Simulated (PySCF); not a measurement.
# Ways to converge the SCF of ClF

Aim: find out which solver settings change the answer for ClF.

Computed with PySCF 2.14.0. Level: each script names its method and basis.

7 further runs of the same task are left out: 7 that didn't finish.

**1. The system as given**

ClF: 2 atoms, charge 0, spin multiplicity 1.

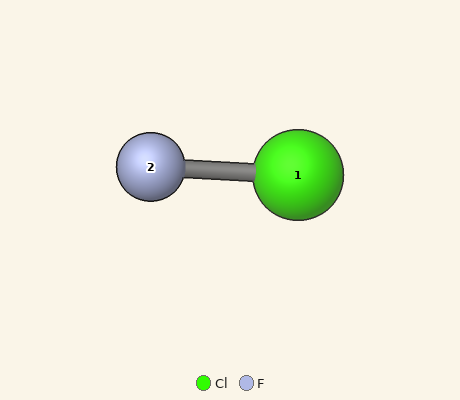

Start geometry, drawn with chlorine green, fluorine light blue; atoms are numbered from 1 in the order of the file.

**2. The base run**

Input file input.py:

```python
from pyscf import gto, scf, mp

mol = gto.M(
    atom='Cl 0 0 0; F 0 0 1.585',
    basis='jorge-dzp',
    charge=0,
    spin=0,
    symmetry=True,
    verbose=3,
)
mf = scf.RHF(mol)
mf.kernel()
mp.MP2(mf, frozen=6).kernel()
mf.dip_moment()
print('orbital energies (hartree):', mf.mo_energy[..., max(0, mol.nelec[1]-3):mol.nelec[0]+3].round(4))
```

The run is started by

```
OMP_NUM_THREADS=1 python input.py
```

Its log is not repeated here.

In short: E(SCF) = -558.869302 Eh, E(MP2) − E(SCF) = -0.32381 Eh, μ = 1.31 D (of the SCF density).

The bond length is a typed value, not an optimised one.

**3. DIIS space 12**

Edit 1 changes DIIS space: default → 12.

input.py: that of step 2 with these lines changed.

```diff
@@ -11,2 +11,3 @@
 mf = scf.RHF(mol)
+mf.diis_space = 12
 mf.kernel()
```

The run is started by

```
OMP_NUM_THREADS=1 python input.py
```

What it wrote:

```text
converged SCF energy = -558.869302325843
E(RMP2) = -559.193108150417  E_corr = -0.323805824573491
E(SCS-RMP2) = -559.184128222431  E_corr = -0.314825896587643
Dipole moment(X, Y, Z, Debye):  0.00000,  0.00000, -1.30626
orbital energies (hartree): [-0.7084 -0.488  -0.488   0.085   0.5242  0.5242]
```

It took 1.1 s on 1 thread of Arm Neoverse V1, shared host.

This run: E(SCF) = -558.869302 Eh (no change), E(MP2) − E(SCF) = -0.32381 Eh, μ = 1.31 D (of the SCF density).

**4. Level shift 1 hartree**

Edit 2 changes level shift: none → 1 hartree.

input.py: that of step 2 with these lines changed.

```diff
@@ -11,2 +11,3 @@
 mf = scf.RHF(mol)
+mf.level_shift = 1.0
 mf.kernel()
```

The run is started by

```
OMP_NUM_THREADS=1 python input.py
```

What it wrote:

```text
converged SCF energy = -558.869302325804
E(RMP2) = -559.193107925902  E_corr = -0.323805600098286
E(SCS-RMP2) = -559.184128013574  E_corr = -0.314825687770205
Dipole moment(X, Y, Z, Debye):  0.00000,  0.00000, -1.30624
orbital energies (hartree): [-0.7084 -0.488  -0.488   0.085   0.5242  0.5242]
```

Run time: 1.2 s. Hardware: 1 thread of Arm Neoverse V1, shared host.

Result: E(SCF) = -558.869302 Eh (no change), E(MP2) − E(SCF) = -0.32381 Eh, μ = 1.31 D (of the SCF density).

**5. All runs together**

| run | E(SCF) (hartree) | from base (eV) | gap (eV) | SCF dipole (D) | after the SCF |
| --- | --- | --- | --- | --- | --- |
| base | -558.869302 | 0 | 15.59 | 1.31 | MP2 correlation -8.811 eV, core frozen |
| DIIS space 12 | -558.869302 | 0.0000 | 15.59 | 1.31 | MP2 correlation -8.811 eV, core frozen |
| level shift 1 hartree | -558.869302 | 0.0000 | 15.59 | 1.31 | MP2 correlation -8.811 eV, core frozen |

Wall time on 1 thread of Arm Neoverse V1, shared host, start-up included: base 1.1 s; DIIS space 12 1.1 s; level shift 1 hartree 1.2 s.

The SCF energy stays the same, to the digits that matter, with DIIS space 12 or level shift 1 hartree.
